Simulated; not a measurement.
**Single-point calculation, with input and output: YbGe$_{2}$Ru$_{2}$**

System: YbGe$_{2}$Ru$_{2}$ (I4/mmm, 5 atoms in the cell).
Method: DFT PBE, scalar-relativistic, plane waves, PAW, no spin polarisation.

The structure was built on a prototype by a generator; it need not be a known phase. Figures and captions count atoms from 1; the log counts them from 0 in places.

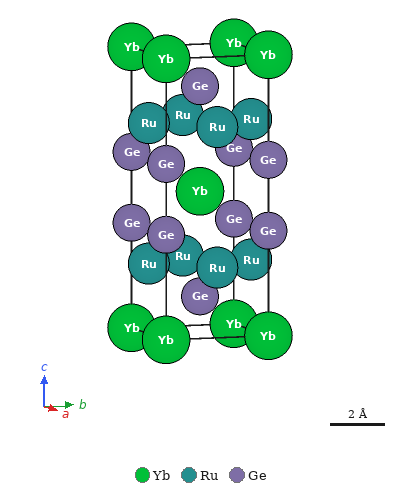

**Figure 1.** The structure as given in the input (spheres-only view of the cell 2 times as large as that of the calculation, set on its symmetry axes, seen slightly off an axis). An atom can appear more than once, as a periodic image.

## Input
```yaml
crystal:
  lattice:
    - [-2.02585964, 2.02585964, 5.30534529]
    - [2.02585964, -2.02585964, 5.30534529]
    - [2.02585964, 2.02585964, -5.30534529]
  atoms:
    - { symbol: Yb, position: [0.0, 0.0, 0.0] }
    - { symbol: Ru, position: [0.75, 0.25, 0.5] }
    - { symbol: Ru, position: [0.25, 0.75, 0.5] }
    - { symbol: Ge, position: [0.374, 0.374, 0.0] }
    - { symbol: Ge, position: [0.626, 0.626, 0.0] }
basis:
  ecutwfc: 420
kpoints:
  mp_grid: { grid: [6, 6, 6] }
hamiltonian:
  xc: pbe
scf:
  occupations: { method: gaussian, width: 0.1 }
output:
  forces: true
  stress: true
  eigenvalues: true
```

Run as:
```bash
dft run input.yaml --threads 8 --pin off --max-ram 14336MiB --backend cpu --events-out ev --progress --plain --runs-dir out
```

## Log
```
basis.fft_grid_basis auto: the FFT boxes are laid along the combinations [[1, 0, 1], [0, 1, 1], [0, 0, 1]] of the cell's own vectors, 4.052, 4.052 and 6.030 Å long. The dense box has 30×30×45 points. Along the cell's own vectors, as sized, it would have 45×45×45, 2.25 times as many. Of the 16 symmetry operations that the crystal satisfies within crystal.symmetry.tolerance (time reversal apart; of a slab, those that keep its plane) the dense box along the cell's own vectors carries 16, and the one as laid loses 12 of those. basis.fft_grid_basis: typed keeps the cell's own vectors: state it where this run's energies or levels are differenced outside the engine with another run's, or held beside a run that keeps those vectors.
Engine: dft, aarch64-unknown-linux-gnu
Pseudopotentials: kind: paw
Pseudopotential: Yb, paw, valence charge 24, recommended cutoff 420 eV (normal), Yb.paw
Pseudopotential: Ru, paw, valence charge 16, recommended cutoff 420 eV (normal), Ru.paw
Pseudopotential: Ge, paw, valence charge 14, recommended cutoff 420 eV (normal), Ge.paw
Functional definition: PBE
  parameter kappa = 0.804
  parameter beta = 0.06672455060314922
  exchange = pbe_x(kappa = kappa, mu = beta*pi^2/3)
  correlation = pbe_c(beta = beta)
Crystal: 5 atoms, lattice volume = 87.095 Å³
Basis set: ecut = 420 eV, 1701 PW (Γ), FFT grids on a1+a3, a2+a3, a3, exchange–correlation on 60×60×90 points (8 copies of the dense FFT grid, shifted against one another)
Bands: 51, of which v1, the nominal top of the filled ones, is band 42 counted from 1 (41 counted from 0)
Symmetry: 16 space group operations
Space group: I4/mmm (ITA 139), of the structure as read, at distance tolerance 4.4e-5 Å
k-points: 30 of 216
Non-local potential: Yb, projectors of the file, l = 0: 3, l = 1: 2, l = 2: 2, l = 3: 3
Non-local potential: Ru, projectors of the file, l = 0: 3, l = 1: 2, l = 2: 2, l = 3: 1
Non-local potential: Ge, projectors of the file, l = 0: 2, l = 1: 2, l = 2: 3, l = 3: 1
PAW form: soft (Blöchl's): semilocal exchange-correlation on the pseudo side does not see the compensation charge
PAW one-centre angular grid: Yb, 590 points (default); XC on 64 Gauss nodes
PAW one-centre angular grid: Ru, 590 points (default); XC on 64 Gauss nodes
PAW one-centre angular grid: Ge, 590 points (default); XC on 64 Gauss nodes
Initial density: superposition of atomic densities (neutral atoms: chi_scale 0, normalization atom), corrected by the library's trained network
Initial wavefunctions: pseudopotential atomic-orbital guess
Functional: x = pbe(κ = 0.804, μ = 0.2195149727645171), c = pbe(β = 0.06672455060314922)
SCF iter   1: F=—  HF=-34144.809462 eV  |F-HF|=—  |Δ(HF+E_count)|=         —  Δρ=1.50e-2  dr2=2.62e-1  ethr=1.77e-3  ⟨swp⟩=6.1  Hψ=5443  notcnv=0  defer=9
preconditioner: auto → Kerker (q_TF=auto, 2.712 Å⁻¹)  [metal: Δε(μ)=0.010 eV  Ē_g=14.436 eV  σ=0.100 eV  W_gap=0.06  n_scr=32 (ndim 8)  ℏωp=32.3 eV  f_vac=0.000  D(μ)=4.44/eV (n_scr^D=32)]
SCF iter   2: F=—  HF=-34144.796755 eV  |F-HF|=—  |Δ(HF+E_count)|=   1.27e-2  Δρ=4.69e-3  dr2=3.37e-2  ethr=3.12e-4  ⟨swp⟩=2.0  Hψ=2366  notcnv=0  defer=12
SCF iter   3: F=—  HF=-34144.793822 eV  |F-HF|=—  |Δ(HF+E_count)|=   2.93e-3  Δρ=1.06e-3  dr2=2.53e-3  ethr=4.01e-5  ⟨swp⟩=1.7  Hψ=1735  notcnv=0  defer=12
SCF iter   4: F=—  HF=-34144.793623 eV  |F-HF|=—  |Δ(HF+E_count)|=   1.98e-4  Δρ=6.48e-4  dr2=2.27e-4  ethr=3.01e-6  ⟨swp⟩=2.0  Hψ=2120  notcnv=0  defer=12
SCF iter   5: F=—  HF=-34144.793710 eV  |F-HF|=—  |Δ(HF+E_count)|=   8.67e-5  Δρ=3.62e-4  dr2=1.40e-4  ethr=2.70e-7  ⟨swp⟩=2.0  Hψ=2645  notcnv=0  defer=12
SCF iter   6: F=—  HF=-34144.793680 eV  |F-HF|=—  |Δ(HF+E_count)|=   2.99e-5  Δρ=9.00e-5  dr2=7.11e-6  ethr=1.67e-7  ⟨swp⟩=2.0  Hψ=1858  notcnv=0  defer=12
SCF iter   7: F=—  HF=-34144.793677 eV  |F-HF|=—  |Δ(HF+E_count)|=   3.40e-6  Δρ=4.12e-5  dr2=1.29e-6  ethr=8.47e-9  ⟨swp⟩=2.0  Hψ=2668  notcnv=0  defer=12
SCF iter   8: F=—  HF=-34144.793677 eV  |F-HF|=—  |Δ(HF+E_count)|=   2.75e-8  Δρ=3.55e-5  dr2=1.49e-6  ethr=1.54e-9  ⟨swp⟩=2.7  Hψ=2630  notcnv=0  defer=12
SCF iter   9: F=-34144.793677 eV  HF=-34144.793677 eV  |F-HF|=7.14e-9  |Δ(HF+E_count)|=   8.88e-8  Δρ=3.44e-6  dr2=1.45e-8  ethr=1.19e-10  ⟨swp⟩=9.4  Hψ=8194  notcnv=0
SCF 1 converged in 9 iterations: F = -34144.793677 eV  dr2 = 1.45e-8
  greatest PAW one-centre occupation: 0.998 electrons in one spin orbital (limit 2), on the Ge atom at site 4 (counted from 0), in its partial waves of l = 2
SCF converged after 9 iterations
Free energy (F): -34144.793677 eV
Harris-Foulkes:  -34144.793677 eV  (|F-HF|=7.14e-9)
Internal energy: -34144.766060 eV  (E = F + TS)
E sigma→0 (E₀):  -34144.779868 eV
Entropy (-TS):   -0.027617 eV (-5.523 meV/atom)
Fermi energy:    16.301064 eV
--- Per-component energies (eV) ---
  E_band       = -244.192067
  E_kinetic    = 1619.921948
  E_local      = -12634.356824  (includes V_loc(G=0)·N_el)
  E_nonlocal   = 2070.969399
  E_hartree    = 5233.647965
  E_xc         = -701.108932
  E_vxc        = -818.535875  (∫ρ·V_xc dr)
  E_paw        = -18313.737332  (= ΣΔE_a)
  E_vpaw       = -949.484043  (= ΣTr[D̂ρ^β])
  E_aug_tail   = 0.000424  (compensation charges beyond the density's cutoff)
  E_ewald      = -11420.102707
  E_smearing   = -0.027617  (= −TS)
  E_closure    = 0.000000  (closes the sum)
  Σ components = -34144.793677   (vs F -34144.793677, Δ=0.00e0)
--- Forces (eV/Å), atoms counted from 1 ---
  atom   1  Yb    -0.00000000     0.00000000     0.00000000
  atom   2  Ru     0.00000000     0.00000000     0.00000000
  atom   3  Ru     0.00000000     0.00000000     0.00000000
  atom   4  Ge    -0.00000000    -0.00000000     0.61907776
  atom   5  Ge     0.00000000    -0.00000000    -0.61907776
  max |Σ_I F_I| component: 6.72e-18 eV/Å
--- Stress (GPa, compression-positive) ---
        8.995839       0.000000       0.000000
        0.000000       8.995839       0.000000
        0.000000       0.000000       0.295346
  P = ⅓ Tr σ = 6.0957 GPa (60.957 kbar)
--- Band table (eV; the first three rows and the last of 30) ---
  k-point 0: bands = ["-55.7849", "-55.7304", "-34.9847", "-25.9867", "-25.9867", "-25.7993", "-25.7312", "-25.7082", "-25.7082", "-7.7887", "-7.7680", "-7.7680", "-7.7044", "-7.7044", "-7.7002", "-7.6951", "-7.6838", "-7.6785", "-7.6710", "-7.3059", "-7.3059", "-7.2211", "5.3525", "8.1205", "10.6712", "12.3938", "12.3938", "12.7188", "13.2179", "14.8818", "14.8818", "15.2973", "15.5643", "15.9692", "15.9692", "16.0036", "16.0262", "16.0614", "16.0614", "16.2235", "16.6532", "16.6532", "16.7240", "17.0428", "18.1107", "19.4738", "19.8886", "19.8886", "20.7844", "21.8067", "23.4477"]
  k-point 1: bands = ["-55.7780", "-55.7371", "-34.9839", "-25.9967", "-25.9111", "-25.7902", "-25.7889", "-25.7392", "-25.7011", "-7.7887", "-7.7728", "-7.7602", "-7.7090", "-7.7083", "-7.6981", "-7.6975", "-7.6961", "-7.6762", "-7.6692", "-7.3228", "-7.3191", "-7.2191", "5.7873", "8.2238", "11.1824", "11.7525", "12.6970", "13.1409", "13.2432", "13.8812", "15.0253", "15.3331", "15.3535", "15.8872", "15.9235", "15.9915", "16.0153", "16.0344", "16.0649", "16.1382", "16.1475", "16.2418", "16.4180", "16.8561", "18.0198", "18.4585", "20.2840", "20.9002", "21.6901", "21.8882", "23.2726"]
  k-point 2: bands = ["-55.7642", "-55.7506", "-34.9824", "-26.0166", "-25.9480", "-25.7720", "-25.7576", "-25.7551", "-25.6869", "-7.7890", "-7.7832", "-7.7706", "-7.7153", "-7.7133", "-7.6966", "-7.6966", "-7.6932", "-7.6878", "-7.6645", "-7.3526", "-7.3462", "-7.2044", "6.5753", "8.4196", "11.0771", "12.2482", "12.5117", "13.3332", "13.5865", "13.8519", "14.4641", "14.5340", "15.1819", "15.4675", "15.6061", "15.8816", "15.9997", "16.0113", "16.0476", "16.0486", "16.0725", "16.0761", "16.1227", "16.5419", "18.0289", "18.6948", "20.6373", "20.8583", "21.6743", "22.1577", "22.3753"]
  k-point 29: bands = ["-55.7849", "-55.7304", "-34.9848", "-25.9867", "-25.9867", "-25.7989", "-25.7311", "-25.7082", "-25.7082", "-7.7874", "-7.7649", "-7.7649", "-7.7087", "-7.7087", "-7.7065", "-7.6890", "-7.6779", "-7.6769", "-7.6760", "-7.3038", "-7.3038", "-7.2342", "6.2876", "6.7606", "10.8136", "12.4446", "12.4446", "12.7303", "13.0617", "14.4230", "14.4230", "14.6030", "15.9586", "15.9586", "15.9688", "16.0161", "16.0442", "16.0563", "16.0563", "16.7295", "16.9897", "17.0683", "17.0683", "18.1107", "18.9819", "19.7725", "20.4483", "20.5607", "21.1131", "21.1131", "23.0295"]
```

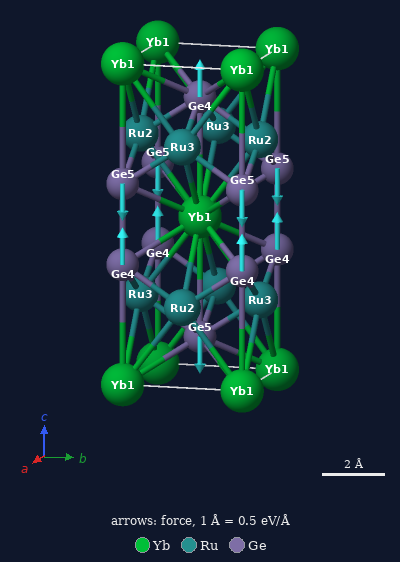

**Figure 2.** Forces on the atoms as teal arrows (ball-and-stick view of the cell 2 times as large as that of the calculation, set on its symmetry axes, seen slightly off an axis; atoms are numbered from 1 in the order of the input). The largest act on Ge4, Ge5 (0.62 eV/Å). The geometry is not a stationary point of this energy.

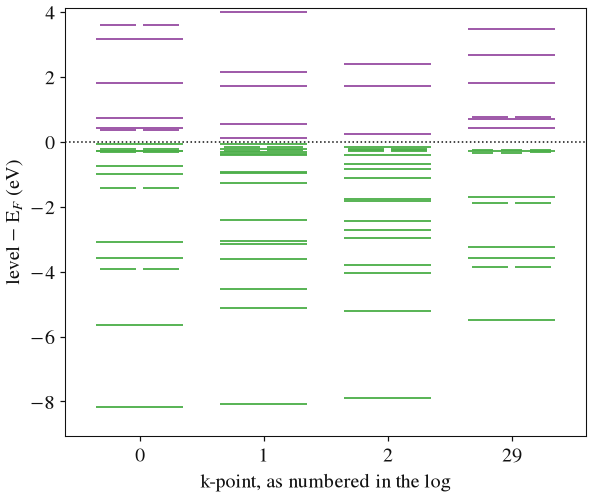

**Figure 3.** Kohn–Sham levels near the Fermi level (dotted) at the few k-points that the log prints; levels within 0.02 eV of each other stand side by side. The system is metallic on the full mesh.

## Summary

- outcome: converged
- space group (tolerance 0.01 Å): I4/mmm (139)
- electrons treated: 84
- free energy: −34144.7937 eV
- Fermi energy: 16.301 eV
- gap on the k-point mesh: none (metallic)
- pressure: 6.10 GPa
- largest force (length of the vector): 0.619 eV/Å
- hardware: 8 threads of Arm Neoverse V1, 24 GiB of memory available, shared host
- wall time: 1.6 s (CPU time 11 s)
- peak memory: 0.59 GiB
